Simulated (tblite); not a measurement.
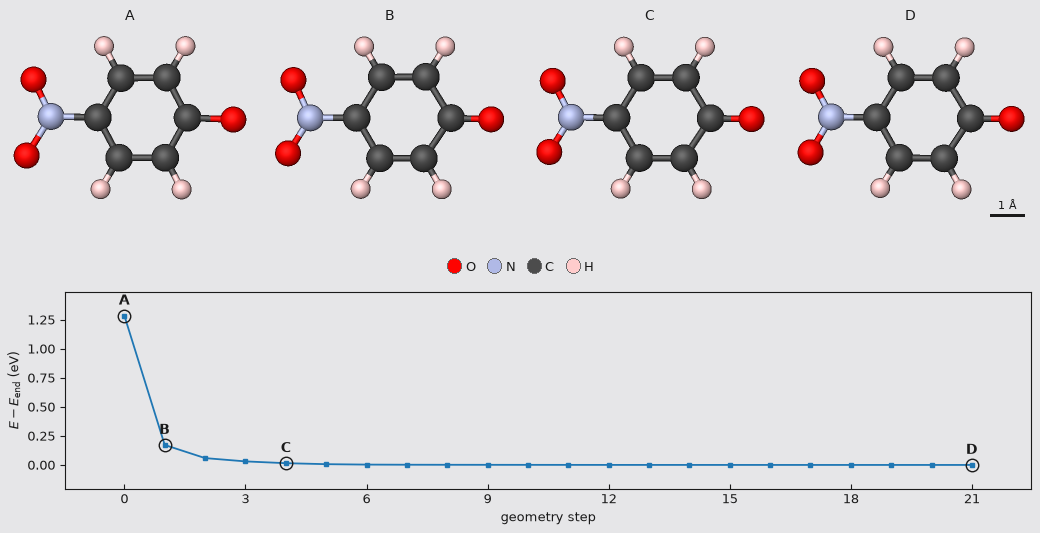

Frames of a relaxation of C6H4NO3 (charge −1), marked on the history of the run. Style: ball-and-stick. Shown face on.

All numbers below come from GFN2-xTB geometry optimisation, gas phase (tblite 0.8.0). 

**What happens along the run?**

Over 21 geometry steps the energy falls by 1.285 eV. The atom that moves furthest after the best rigid fit is an O atom (0.15 Å). By element the largest moves are O 0.15 Å, C 0.10 Å, H 0.04 Å, N 0.02 Å. Some distances before and after: C–O 1.394 → 1.245 Å, N–O 1.389 → 1.242 Å, C–C 1.381 → 1.445 Å, C–C 1.402 → 1.357 Å. Among the angles between lasting bonds that change: C–C–C 123.4° → 114.8°, C–C–H 123.4° → 117.0°, C–C–O 116.4° → 122.6°. From step 0 to 1: a C atom moves most (0.11 Å), energy −1.113 eV. From step 1 to 4: an O atom moves most (0.05 Å), energy −0.157 eV. From step 4 to 21: an O atom moves most (0.04 Å), energy −0.015 eV.

Timing: the GFN2-xTB geometry optimisation behind this (14 atoms in its input) took 0.13 s on one thread of Arm Neoverse V1, with a peak memory of 0.18 GiB. The host was shared with other jobs.
